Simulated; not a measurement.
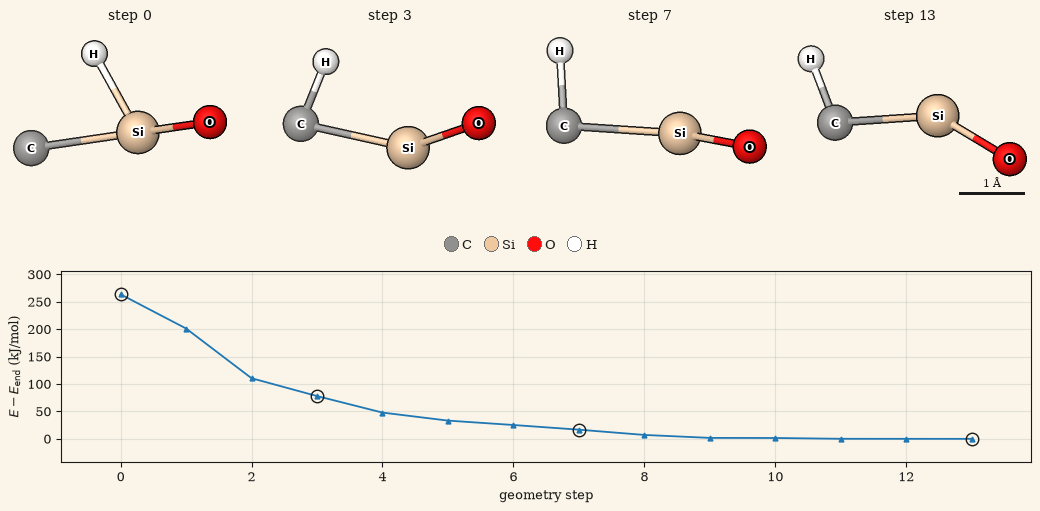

Frames of a relaxation of CHOSi (charge +1), marked on the history of the run. Style: ball-and-stick. Shown at a tilt.

The calculation used an electronic-structure code, RKS PBE-D4/def2-SVP. Set-up: force threshold 0.03 eV/Å; at most 250 steps.

### What happens along the run?

After 13 geometry steps the energy has fallen by 263.7 kJ/mol. The largest force component goes from 2.9 to 0.017 eV/Å. The H atom moves most after the best rigid fit: 1.23 Å. Largest moves by element: H 1.23 Å, O 0.66 Å, C 0.58 Å, Si 0.56 Å. Near-neighbour distances that change, for instance: H–Si 1.420 → 2.571 Å, C–H 1.834 → 1.129 Å, C–Si 1.859 → 1.882 Å, O–Si 1.561 → 1.546 Å. New bonds form: C–H (1.83 → 1.13 Å). Bonds break: H–Si (1.42 → 2.57 Å). Among the angles between lasting bonds that change: C–Si–O 162.5° → 150.7°. From step 0 to 3: the H atom moves most (0.52 Å), energy −185.6 kJ/mol. From step 3 to 7: the H atom moves most (0.57 Å), energy −61.3 kJ/mol. From step 7 to 13: the Si atom moves most (0.31 Å), energy −16.7 kJ/mol.

```json
{"step": "0", "E − E(0), kJ/mol": "0.00", "largest force component, eV/Å": "2.8540"}
{"step": "1", "E − E(0), kJ/mol": "-62.33", "largest force component, eV/Å": "1.9412"}
{"step": "2", "E − E(0), kJ/mol": "-153.07", "largest force component, eV/Å": "1.5836"}
{"step": "3", "E − E(0), kJ/mol": "-185.62", "largest force component, eV/Å": "3.3727"}
{"step": "4", "E − E(0), kJ/mol": "-215.77", "largest force component, eV/Å": "1.2829"}
{"step": "5", "E − E(0), kJ/mol": "-230.41", "largest force component, eV/Å": "1.2366"}
{"step": "6", "E − E(0), kJ/mol": "-238.42", "largest force component, eV/Å": "0.8781"}
{"step": "7", "E − E(0), kJ/mol": "-246.96", "largest force component, eV/Å": "1.0362"}
{"step": "8", "E − E(0), kJ/mol": "-256.55", "largest force component, eV/Å": "0.9267"}
{"step": "9", "E − E(0), kJ/mol": "-261.94", "largest force component, eV/Å": "0.2399"}
{"step": "10", "E − E(0), kJ/mol": "-262.13", "largest force component, eV/Å": "0.3120"}
{"step": "11", "E − E(0), kJ/mol": "-263.59", "largest force component, eV/Å": "0.0436"}
{"step": "12", "E − E(0), kJ/mol": "-263.66", "largest force component, eV/Å": "0.0650"}
{"step": "13", "E − E(0), kJ/mol": "-263.70", "largest force component, eV/Å": "0.0170"}
```

The run behind this (4 atoms in its input) took 7.5 s of wall time on 2 threads of AMD EPYC 7B13. Launch command: `dft run in.yaml --threads 2 --pin off --events-out ev --progress --plain --max-ram 4352MiB`. The host was shared with other jobs. The program was a development build.
